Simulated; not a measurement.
## Run report: GaSiNH6Cl, molecular dynamics (part 1 of 5)

System: GaSiNH6Cl, multiplicity 2.
Method: UKS PBE/def2-SVP.

It belongs to a series of runs on one base structure; here: dynamics from the highest image of the converged band. Figures and captions count atoms from 1; the log counts them from 0 in places.

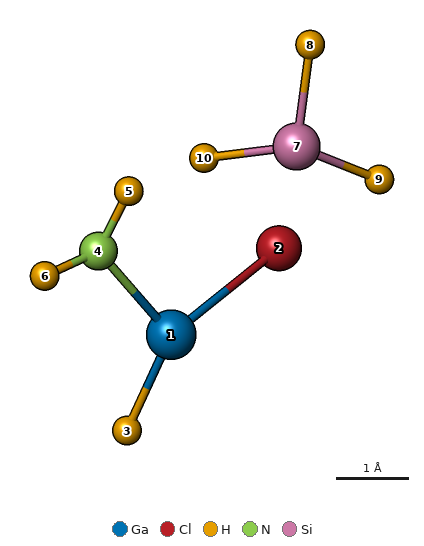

Fig. 1: The starting structure (ball-and-stick view, seen at a tilt; atoms are numbered from 1 in the order of the input). Sticks mark near contacts. Bond lengths as drawn: Cl–Ga 2.38 Å, Ga–H 1.59 Å, Ga–N 1.84 Å, H–N 1.02 Å and H–Si 1.50 Å.

### Input file
```yaml
crystal:
  periodic: [false, false, false]
  atoms:
    - { symbol: Ga, position_ang: [0.183425, -0.120685, 0.021228] }
    - { symbol: Cl, position_ang: [0.22904, -0.781814, 2.305858] }
    - { symbol: H, position_ang: [1.327152, 0.852266, -0.487585] }
    - { symbol: "N", position_ang: [-1.559271, 0.077465, -0.54401] }
    - { symbol: H, position_ang: [-2.278671, -0.586078, -0.244145] }
    - { symbol: H, position_ang: [-1.765191, 0.426968, -1.484822] }
    - { symbol: Si, position_ang: [-0.122011, -0.086198, 4.640027] }
    - { symbol: H, position_ang: [-1.436148, -0.634019, 5.120965] }
    - { symbol: H, position_ang: [1.008288, -0.560651, 5.510505] }
    - { symbol: H, position_ang: [-0.159114, 1.412747, 4.584177] }
magnetization:
  spin_polarized: true
  initial_magnetization: 1
basis:
  gaussian: { orbitals: def2-SVP }
hamiltonian:
  xc: pbe
md:
  timestep: 0.5
  n_steps: 200
  ensemble: nve
  temperature: 100.0
  initial_velocities: maxwell_boltzmann
  seed: 10840
```

Launch command:
```bash
dft run input.yaml --threads 4 --pin off --max-ram 5120MiB --backend cpu --events-out ev --progress --plain --runs-dir out
```

### Log
```
Engine: dft, aarch64-unknown-linux-gnu
Functional definition: PBE
  parameter kappa = 0.804
  parameter beta = 0.06672455060314922
  exchange = pbe_x(kappa = kappa, mu = beta*pi^2/3)
  correlation = pbe_c(beta = beta)
1266 factors; their error is unknown
mean field evaluation 1: about -74322.1925 eV, gradient 5.0e1 eV
mean field evaluation 2: about -74260.1288 eV, gradient 1.0e2 eV
mean field evaluation 4: about -74330.7427 eV, gradient 1.6e1 eV
mean field evaluation 8: about -74332.2872 eV, gradient 1.5e-1 eV
mean field evaluation 16: about -74332.2088 eV, gradient 1.8e-3 eV
mean field -74332.20883128 eV, -2731.6582903688 hartree, gradient 1.4e-5 eV, S^2 0.753641; 0 other end points of the search recorded, 0 dependent functions left out
the calculation of the forces begins
reference -74332.20887891 eV, -2731.6582921190 hartree; 38, 37 occupied and 74, 75 virtual orbitals, 1266 factors
md step     0: t =     0.00 fs  T =   100.0 K  F+E_penalty+E_count = -74332.20883128 eV  E_kin = 0.103408 eV  conserved = -74332.10542328 eV  (34 SCF iters)
these checks for a lower state are left out or cut short: starts, cluster_reference, orbital_swaps, neighbouring_geometries, increment
1266 factors; their error is unknown
mean field -74332.20618451 eV, -2731.6581931017 hartree, gradient 1.4e-5 eV, S^2 0.753639; 0 other end points of the search recorded, 0 dependent functions left out
the calculation of the forces begins
reference -74332.20623215 eV, -2731.6581948526 hartree; 38, 37 occupied and 74, 75 virtual orbitals, 1266 factors
md step     1: t =     0.50 fs  T =    97.5 K  F+E_penalty+E_count = -74332.20618451 eV  E_kin = 0.100831 eV  conserved = -74332.10535348 eV  (33 SCF iters)
[... from here on the SCF iterations and repeated set-up lines of each step are left out, up to the last step ...]
md step     2: t =     1.00 fs  T =    90.9 K  F+E_penalty+E_count = -74332.19923301 eV  E_kin = 0.094043 eV  conserved = -74332.10519045 eV  (32 SCF iters)
md step     3: t =     1.50 fs  T =    82.7 K  F+E_penalty+E_count = -74332.19050811 eV  E_kin = 0.085506 eV  conserved = -74332.10500180 eV  (33 SCF iters)
md step     4: t =     2.00 fs  T =    75.5 K  F+E_penalty+E_count = -74332.18294680 eV  E_kin = 0.078084 eV  conserved = -74332.10486252 eV  (27 SCF iters)
md step     5: t =     2.50 fs  T =    71.5 K  F+E_penalty+E_count = -74332.17872602 eV  E_kin = 0.073902 eV  conserved = -74332.10482392 eV  (27 SCF iters)
md step     6: t =     3.00 fs  T =    71.1 K  F+E_penalty+E_count = -74332.17846402 eV  E_kin = 0.073571 eV  conserved = -74332.10489284 eV  (27 SCF iters)
md step     7: t =     3.50 fs  T =    73.6 K  F+E_penalty+E_count = -74332.18109180 eV  E_kin = 0.076057 eV  conserved = -74332.10503481 eV  (27 SCF iters)
md step     8: t =     4.00 fs  T =    76.6 K  F+E_penalty+E_count = -74332.18439427 eV  E_kin = 0.079206 eV  conserved = -74332.10518846 eV  (33 SCF iters)
md step     9: t =     4.50 fs  T =    78.0 K  F+E_penalty+E_count = -74332.18597413 eV  E_kin = 0.080684 eV  conserved = -74332.10529008 eV  (34 SCF iters)
md step    10: t =     5.00 fs  T =    76.4 K  F+E_penalty+E_count = -74332.18425622 eV  E_kin = 0.078961 eV  conserved = -74332.10529571 eV  (33 SCF iters)
md step    11: t =     5.50 fs  T =    71.5 K  F+E_penalty+E_count = -74332.17917440 eV  E_kin = 0.073976 eV  conserved = -74332.10519856 eV  (34 SCF iters)
md step    12: t =     6.00 fs  T =    65.0 K  F+E_penalty+E_count = -74332.17226735 eV  E_kin = 0.067231 eV  conserved = -74332.10503627 eV  (34 SCF iters)
md step    13: t =     6.50 fs  T =    59.2 K  F+E_penalty+E_count = -74332.16606813 eV  E_kin = 0.061185 eV  conserved = -74332.10488354 eV  (28 SCF iters)
md step    14: t =     7.00 fs  T =    56.2 K  F+E_penalty+E_count = -74332.16294023 eV  E_kin = 0.058122 eV  conserved = -74332.10481867 eV  (27 SCF iters)
md step    15: t =     7.50 fs  T =    57.0 K  F+E_penalty+E_count = -74332.16387265 eV  E_kin = 0.058992 eV  conserved = -74332.10488095 eV  (27 SCF iters)
md step    16: t =     8.00 fs  T =    60.8 K  F+E_penalty+E_count = -74332.16789413 eV  E_kin = 0.062851 eV  conserved = -74332.10504363 eV  (27 SCF iters)
md step    17: t =     8.50 fs  T =    65.0 K  F+E_penalty+E_count = -74332.17249207 eV  E_kin = 0.067265 eV  conserved = -74332.10522677 eV  (34 SCF iters)
md step    18: t =     9.00 fs  T =    67.2 K  F+E_penalty+E_count = -74332.17482859 eV  E_kin = 0.069486 eV  conserved = -74332.10534304 eV  (34 SCF iters)
md step    19: t =     9.50 fs  T =    65.5 K  F+E_penalty+E_count = -74332.17308839 eV  E_kin = 0.067748 eV  conserved = -74332.10534053 eV  (32 SCF iters)
md step    20: t =    10.00 fs  T =    60.0 K  F+E_penalty+E_count = -74332.16729852 eV  E_kin = 0.062077 eV  conserved = -74332.10522103 eV  (32 SCF iters)
md step    21: t =    10.50 fs  T =    52.5 K  F+E_penalty+E_count = -74332.15930705 eV  E_kin = 0.054271 eV  conserved = -74332.10503575 eV  (27 SCF iters)
md step    22: t =    11.00 fs  T =    45.6 K  F+E_penalty+E_count = -74332.15199391 eV  E_kin = 0.047133 eV  conserved = -74332.10486128 eV  (35 SCF iters)
md step    23: t =    11.50 fs  T =    41.9 K  F+E_penalty+E_count = -74332.14807644 eV  E_kin = 0.043308 eV  conserved = -74332.10476863 eV  (27 SCF iters)
md step    24: t =    12.00 fs  T =    42.7 K  F+E_penalty+E_count = -74332.14900022 eV  E_kin = 0.044206 eV  conserved = -74332.10479438 eV  (26 SCF iters)
md step    25: t =    12.50 fs  T =    47.8 K  F+E_penalty+E_count = -74332.15436611 eV  E_kin = 0.049440 eV  conserved = -74332.10492650 eV  (27 SCF iters)
md step    26: t =    13.00 fs  T =    55.1 K  F+E_penalty+E_count = -74332.16211367 eV  E_kin = 0.057002 eV  conserved = -74332.10511157 eV  (27 SCF iters)
md step    27: t =    13.50 fs  T =    62.0 K  F+E_penalty+E_count = -74332.16935515 eV  E_kin = 0.064078 eV  conserved = -74332.10527752 eV  (34 SCF iters)
md step    28: t =    14.00 fs  T =    65.9 K  F+E_penalty+E_count = -74332.17350839 eV  E_kin = 0.068148 eV  conserved = -74332.10536023 eV  (33 SCF iters)
md step    29: t =    14.50 fs  T =    65.7 K  F+E_penalty+E_count = -74332.17330559 eV  E_kin = 0.067980 eV  conserved = -74332.10532575 eV  (33 SCF iters)
md step    30: t =    15.00 fs  T =    62.0 K  F+E_penalty+E_count = -74332.16931611 eV  E_kin = 0.064130 eV  conserved = -74332.10518580 eV  (34 SCF iters)
md step    31: t =    15.50 fs  T =    56.8 K  F+E_penalty+E_count = -74332.16374397 eV  E_kin = 0.058744 eV  conserved = -74332.10500015 eV  (27 SCF iters)
md step    32: t =    16.00 fs  T =    52.8 K  F+E_penalty+E_count = -74332.15948159 eV  E_kin = 0.054624 eV  conserved = -74332.10485718 eV  (26 SCF iters)
md step    33: t =    16.50 fs  T =    52.1 K  F+E_penalty+E_count = -74332.15874869 eV  E_kin = 0.053920 eV  conserved = -74332.10482874 eV  (26 SCF iters)
md step    34: t =    17.00 fs  T =    55.2 K  F+E_penalty+E_count = -74332.16198436 eV  E_kin = 0.057054 eV  conserved = -74332.10493012 eV  (26 SCF iters)
md step    35: t =    17.50 fs  T =    60.5 K  F+E_penalty+E_count = -74332.16762496 eV  E_kin = 0.062518 eV  conserved = -74332.10510718 eV  (28 SCF iters)
md step    36: t =    18.00 fs  T =    65.4 K  F+E_penalty+E_count = -74332.17293177 eV  E_kin = 0.067663 eV  conserved = -74332.10526913 eV  (33 SCF iters)
md step    37: t =    18.50 fs  T =    67.7 K  F+E_penalty+E_count = -74332.17538884 eV  E_kin = 0.070052 eV  conserved = -74332.10533681 eV  (33 SCF iters)
md step    38: t =    19.00 fs  T =    66.4 K  F+E_penalty+E_count = -74332.17391956 eV  E_kin = 0.068638 eV  conserved = -74332.10528196 eV  (33 SCF iters)
md step    39: t =    19.50 fs  T =    62.1 K  F+E_penalty+E_count = -74332.16934544 eV  E_kin = 0.064212 eV  conserved = -74332.10513298 eV  (34 SCF iters)
md step    40: t =    20.00 fs  T =    57.1 K  F+E_penalty+E_count = -74332.16395763 eV  E_kin = 0.058999 eV  conserved = -74332.10495874 eV  (28 SCF iters)
md step    41: t =    20.50 fs  T =    53.8 K  F+E_penalty+E_count = -74332.16045026 eV  E_kin = 0.055613 eV  conserved = -74332.10483742 eV  (26 SCF iters)
md step    42: t =    21.00 fs  T =    54.0 K  F+E_penalty+E_count = -74332.16070436 eV  E_kin = 0.055882 eV  conserved = -74332.10482241 eV  (27 SCF iters)
md step    43: t =    21.50 fs  T =    58.1 K  F+E_penalty+E_count = -74332.16495339 eV  E_kin = 0.060033 eV  conserved = -74332.10491990 eV  (27 SCF iters)
md step    44: t =    22.00 fs  T =    64.4 K  F+E_penalty+E_count = -74332.17167999 eV  E_kin = 0.066591 eV  conserved = -74332.10508879 eV  (27 SCF iters)
md step    45: t =    22.50 fs  T =    70.6 K  F+E_penalty+E_count = -74332.17824967 eV  E_kin = 0.072989 eV  conserved = -74332.10526042 eV  (33 SCF iters)
md step    46: t =    23.00 fs  T =    74.1 K  F+E_penalty+E_count = -74332.18197774 eV  E_kin = 0.076609 eV  conserved = -74332.10536833 eV  (35 SCF iters)
md step    47: t =    23.50 fs  T =    73.3 K  F+E_penalty+E_count = -74332.18119068 eV  E_kin = 0.075822 eV  conserved = -74332.10536829 eV  (33 SCF iters)
md step    48: t =    24.00 fs  T =    68.3 K  F+E_penalty+E_count = -74332.17591656 eV  E_kin = 0.070661 eV  conserved = -74332.10525536 eV  (33 SCF iters)
md step    49: t =    24.50 fs  T =    60.8 K  F+E_penalty+E_count = -74332.16794824 eV  E_kin = 0.062878 eV  conserved = -74332.10506996 eV  (34 SCF iters)
md step    50: t =    25.00 fs  T =    53.5 K  F+E_penalty+E_count = -74332.16019237 eV  E_kin = 0.055304 eV  conserved = -74332.10488882 eV  (27 SCF iters)
md step    51: t =    25.50 fs  T =    49.0 K  F+E_penalty+E_count = -74332.15546858 eV  E_kin = 0.050675 eV  conserved = -74332.10479391 eV  (27 SCF iters)
md step    52: t =    26.00 fs  T =    48.8 K  F+E_penalty+E_count = -74332.15524836 eV  E_kin = 0.050419 eV  conserved = -74332.10482968 eV  (27 SCF iters)
md step    53: t =    26.50 fs  T =    52.2 K  F+E_penalty+E_count = -74332.15898087 eV  E_kin = 0.054005 eV  conserved = -74332.10497572 eV  (27 SCF iters)
md step    54: t =    27.00 fs  T =    57.3 K  F+E_penalty+E_count = -74332.16440733 eV  E_kin = 0.059250 eV  conserved = -74332.10515777 eV  (27 SCF iters)
md step    55: t =    27.50 fs  T =    61.3 K  F+E_penalty+E_count = -74332.16870056 eV  E_kin = 0.063412 eV  conserved = -74332.10528808 eV  (33 SCF iters)
md step    56: t =    28.00 fs  T =    62.4 K  F+E_penalty+E_count = -74332.16981421 eV  E_kin = 0.064503 eV  conserved = -74332.10531089 eV  (33 SCF iters)
md step    57: t =    28.50 fs  T =    60.1 K  F+E_penalty+E_count = -74332.16736952 eV  E_kin = 0.062148 eV  conserved = -74332.10522156 eV  (32 SCF iters)
md step    58: t =    29.00 fs  T =    55.8 K  F+E_penalty+E_count = -74332.16273366 eV  E_kin = 0.057668 eV  conserved = -74332.10506542 eV  (33 SCF iters)
md step    59: t =    29.50 fs  T =    51.6 K  F+E_penalty+E_count = -74332.15831977 eV  E_kin = 0.053405 eV  conserved = -74332.10491509 eV  (27 SCF iters)
md step    60: t =    30.00 fs  T =    49.9 K  F+E_penalty+E_count = -74332.15645808 eV  E_kin = 0.051620 eV  conserved = -74332.10483813 eV  (27 SCF iters)
md step    61: t =    30.50 fs  T =    51.7 K  F+E_penalty+E_count = -74332.15834324 eV  E_kin = 0.053476 eV  conserved = -74332.10486738 eV  (27 SCF iters)
md step    62: t =    31.00 fs  T =    56.6 K  F+E_penalty+E_count = -74332.16351854 eV  E_kin = 0.058531 eV  conserved = -74332.10498796 eV  (27 SCF iters)
md step    63: t =    31.50 fs  T =    62.8 K  F+E_penalty+E_count = -74332.17009891 eV  E_kin = 0.064951 eV  conserved = -74332.10514829 eV  (28 SCF iters)
md step    64: t =    32.00 fs  T =    68.0 K  F+E_penalty+E_count = -74332.17558224 eV  E_kin = 0.070301 eV  conserved = -74332.10528157 eV  (33 SCF iters)
md step    65: t =    32.50 fs  T =    70.2 K  F+E_penalty+E_count = -74332.17788632 eV  E_kin = 0.072552 eV  conserved = -74332.10533404 eV  (33 SCF iters)
md step    66: t =    33.00 fs  T =    68.6 K  F+E_penalty+E_count = -74332.17620545 eV  E_kin = 0.070924 eV  conserved = -74332.10528111 eV  (33 SCF iters)
md step    67: t =    33.50 fs  T =    64.1 K  F+E_penalty+E_count = -74332.17139916 eV  E_kin = 0.066263 eV  conserved = -74332.10513635 eV  (33 SCF iters)
md step    68: t =    34.00 fs  T =    58.8 K  F+E_penalty+E_count = -74332.16574917 eV  E_kin = 0.060793 eV  conserved = -74332.10495575 eV  (28 SCF iters)
md step    69: t =    34.50 fs  T =    55.4 K  F+E_penalty+E_count = -74332.16207419 eV  E_kin = 0.057255 eV  conserved = -74332.10481950 eV  (27 SCF iters)
md step    70: t =    35.00 fs  T =    55.8 K  F+E_penalty+E_count = -74332.16248334 eV  E_kin = 0.057687 eV  conserved = -74332.10479635 eV  (35 SCF iters)
md step    71: t =    35.50 fs  T =    60.4 K  F+E_penalty+E_count = -74332.16732626 eV  E_kin = 0.062422 eV  conserved = -74332.10490408 eV  (28 SCF iters)
md step    72: t =    36.00 fs  T =    67.5 K  F+E_penalty+E_count = -74332.17493079 eV  E_kin = 0.069836 eV  conserved = -74332.10509522 eV  (28 SCF iters)
md step    73: t =    36.50 fs  T =    74.5 K  F+E_penalty+E_count = -74332.18233506 eV  E_kin = 0.077054 eV  conserved = -74332.10528132 eV  (33 SCF iters)
md step    74: t =    37.00 fs  T =    78.6 K  F+E_penalty+E_count = -74332.18664815 eV  E_kin = 0.081268 eV  conserved = -74332.10537969 eV  (33 SCF iters)
md step    75: t =    37.50 fs  T =    78.3 K  F+E_penalty+E_count = -74332.18633710 eV  E_kin = 0.080987 eV  conserved = -74332.10535018 eV  (33 SCF iters)
md step    76: t =    38.00 fs  T =    74.1 K  F+E_penalty+E_count = -74332.18184599 eV  E_kin = 0.076634 eV  conserved = -74332.10521216 eV  (33 SCF iters)
md step    77: t =    38.50 fs  T =    68.0 K  F+E_penalty+E_count = -74332.17530820 eV  E_kin = 0.070278 eV  conserved = -74332.10503026 eV  (34 SCF iters)
md step    78: t =    39.00 fs  T =    62.5 K  F+E_penalty+E_count = -74332.16954057 eV  E_kin = 0.064654 eV  conserved = -74332.10488654 eV  (28 SCF iters)
md step    79: t =    39.50 fs  T =    59.9 K  F+E_penalty+E_count = -74332.16678317 eV  E_kin = 0.061943 eV  conserved = -74332.10484029 eV  (27 SCF iters)
md step    80: t =    40.00 fs  T =    60.8 K  F+E_penalty+E_count = -74332.16776841 eV  E_kin = 0.062865 eV  conserved = -74332.10490351 eV  (27 SCF iters)
md step    81: t =    40.50 fs  T =    64.3 K  F+E_penalty+E_count = -74332.17151860 eV  E_kin = 0.066478 eV  conserved = -74332.10504091 eV  (28 SCF iters)
md step    82: t =    41.00 fs  T =    68.4 K  F+E_penalty+E_count = -74332.17589820 eV  E_kin = 0.070711 eV  conserved = -74332.10518762 eV  (34 SCF iters)
md step    83: t =    41.50 fs  T =    70.9 K  F+E_penalty+E_count = -74332.17861453 eV  E_kin = 0.073334 eV  conserved = -74332.10528080 eV  (33 SCF iters)
md step    84: t =    42.00 fs  T =    70.5 K  F+E_penalty+E_count = -74332.17821050 eV  E_kin = 0.072930 eV  conserved = -74332.10528099 eV  (32 SCF iters)
md step    85: t =    42.50 fs  T =    67.2 K  F+E_penalty+E_count = -74332.17469125 eV  E_kin = 0.069507 eV  conserved = -74332.10518442 eV  (33 SCF iters)
md step    86: t =    43.00 fs  T =    62.4 K  F+E_penalty+E_count = -74332.16957331 eV  E_kin = 0.064546 eV  conserved = -74332.10502746 eV  (33 SCF iters)
md step    87: t =    43.50 fs  T =    58.4 K  F+E_penalty+E_count = -74332.16529725 eV  E_kin = 0.060418 eV  conserved = -74332.10487968 eV  (28 SCF iters)
md step    88: t =    44.00 fs  T =    57.4 K  F+E_penalty+E_count = -74332.16414905 eV  E_kin = 0.059335 eV  conserved = -74332.10481418 eV  (28 SCF iters)
md step    89: t =    44.50 fs  T =    60.2 K  F+E_penalty+E_count = -74332.16712674 eV  E_kin = 0.062255 eV  conserved = -74332.10487166 eV  (28 SCF iters)
md step    90: t =    45.00 fs  T =    66.0 K  F+E_penalty+E_count = -74332.17332961 eV  E_kin = 0.068298 eV  conserved = -74332.10503207 eV  (28 SCF iters)
md step    91: t =    45.50 fs  T =    72.6 K  F+E_penalty+E_count = -74332.18027062 eV  E_kin = 0.075048 eV  conserved = -74332.10522248 eV  (34 SCF iters)
md step    92: t =    46.00 fs  T =    77.0 K  F+E_penalty+E_count = -74332.18499661 eV  E_kin = 0.079642 eV  conserved = -74332.10535500 eV  (33 SCF iters)
md step    93: t =    46.50 fs  T =    77.4 K  F+E_penalty+E_count = -74332.18544479 eV  E_kin = 0.080074 eV  conserved = -74332.10537077 eV  (35 SCF iters)
md step    94: t =    47.00 fs  T =    73.6 K  F+E_penalty+E_count = -74332.18136606 eV  E_kin = 0.076103 eV  conserved = -74332.10526307 eV  (32 SCF iters)
md step    95: t =    47.50 fs  T =    67.1 K  F+E_penalty+E_count = -74332.17442391 eV  E_kin = 0.069344 eV  conserved = -74332.10508001 eV  (33 SCF iters)
md step    96: t =    48.00 fs  T =    60.5 K  F+E_penalty+E_count = -74332.16745790 eV  E_kin = 0.062558 eV  conserved = -74332.10490008 eV  (28 SCF iters)
md step    97: t =    48.50 fs  T =    56.5 K  F+E_penalty+E_count = -74332.16326733 eV  E_kin = 0.058469 eV  conserved = -74332.10479811 eV  (28 SCF iters)
md step    98: t =    49.00 fs  T =    56.7 K  F+E_penalty+E_count = -74332.16345299 eV  E_kin = 0.058642 eV  conserved = -74332.10481067 eV  (27 SCF iters)
md step    99: t =    49.50 fs  T =    60.8 K  F+E_penalty+E_count = -74332.16783025 eV  E_kin = 0.062906 eV  conserved = -74332.10492470 eV  (28 SCF iters)
md step   100: t =    50.00 fs  T =    67.2 K  F+E_penalty+E_count = -74332.17462515 eV  E_kin = 0.069538 eV  conserved = -74332.10508696 eV  (28 SCF iters)
md step   101: t =    50.50 fs  T =    73.6 K  F+E_penalty+E_count = -74332.18129849 eV  E_kin = 0.076068 eV  conserved = -74332.10523071 eV  (32 SCF iters)
md step   102: t =    51.00 fs  T =    77.6 K  F+E_penalty+E_count = -74332.18559359 eV  E_kin = 0.080292 eV  conserved = -74332.10530167 eV  (32 SCF iters)
md step   103: t =    51.50 fs  T =    78.5 K  F+E_penalty+E_count = -74332.18640024 eV  E_kin = 0.081126 eV  conserved = -74332.10527401 eV  (33 SCF iters)
md step   104: t =    52.00 fs  T =    76.4 K  F+E_penalty+E_count = -74332.18416233 eV  E_kin = 0.079004 eV  conserved = -74332.10515879 eV  (33 SCF iters)
md step   105: t =    52.50 fs  T =    73.2 K  F+E_penalty+E_count = -74332.18069452 eV  E_kin = 0.075690 eV  conserved = -74332.10500422 eV  (28 SCF iters)
md step   106: t =    53.00 fs  T =    71.1 K  F+E_penalty+E_count = -74332.17841825 eV  E_kin = 0.073538 eV  conserved = -74332.10488028 eV  (27 SCF iters)
md step   107: t =    53.50 fs  T =    72.0 K  F+E_penalty+E_count = -74332.17925605 eV  E_kin = 0.074406 eV  conserved = -74332.10485055 eV  (27 SCF iters)
md step   108: t =    54.00 fs  T =    76.1 K  F+E_penalty+E_count = -74332.18365557 eV  E_kin = 0.078718 eV  conserved = -74332.10493715 eV  (28 SCF iters)
md step   109: t =    54.50 fs  T =    82.4 K  F+E_penalty+E_count = -74332.19027150 eV  E_kin = 0.085169 eV  conserved = -74332.10510254 eV  (28 SCF iters)
md step   110: t =    55.00 fs  T =    88.3 K  F+E_penalty+E_count = -74332.19654121 eV  E_kin = 0.091273 eV  conserved = -74332.10526859 eV  (34 SCF iters)
md step   111: t =    55.50 fs  T =    91.4 K  F+E_penalty+E_count = -74332.19988282 eV  E_kin = 0.094525 eV  conserved = -74332.10535781 eV  (34 SCF iters)
```

The PBE/def2-SVP dynamics run behind this (10 atoms in its input) needed 4.8 min of wall time on 4 threads of Arm Neoverse V2, with a peak memory of 0.2 GiB. The host was shared with other jobs. The program was a development build.
